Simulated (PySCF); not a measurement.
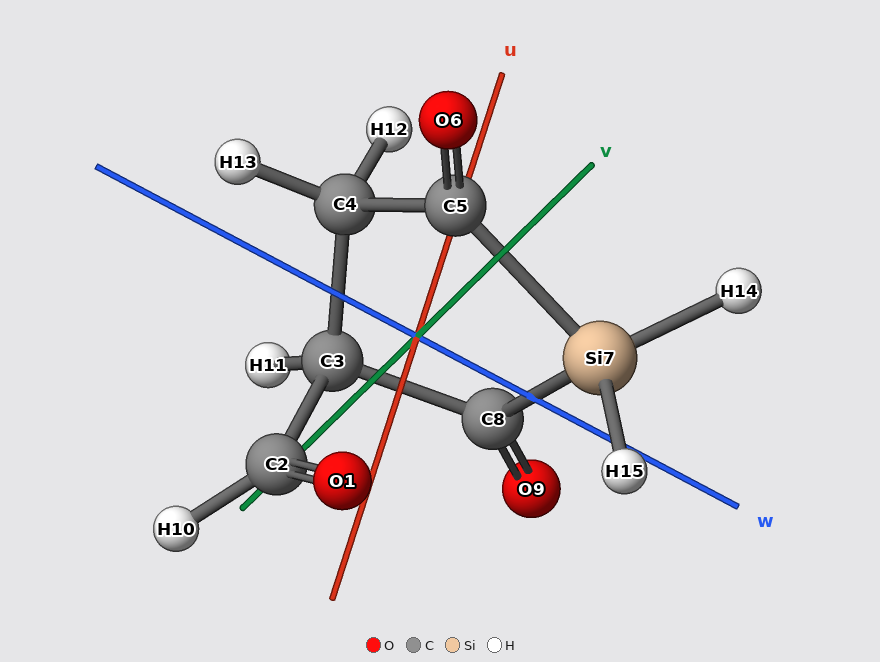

The lines u, v and w are the principal axes of the static dipole polarisability. The geometry was computed by an optimisation with GFN2-xTB. No frequency run is at hand to confirm it as a minimum. Level of theory: CAM-B3LYP/def2-SVPD (PySCF 2.14.0).

> Along which axis is the molecule most polarisable, and along which least?

Most along v (nearly parallel to the Si7–C8 bond), least along u.

> Give the three principal values.

u 75.7, v 95.5, w 91.1 bohr³; mean 87.4, anisotropy 18.1 bohr³.

The geometry is semi-empirical. Around Si such bond lengths and angles can be off by a tenth of an ångström or more and by several degrees, and values that hang on the shape move with them.

Time and hardware: the TDDFT CAM-B3LYP/def2-SVPD run behind this (15 atoms in its input) took 2.6 min of wall time on one thread of Intel Xeon at 2.5 GHz, with a peak memory of 1.1 GiB. The host was shared with other jobs, which can slow a run.
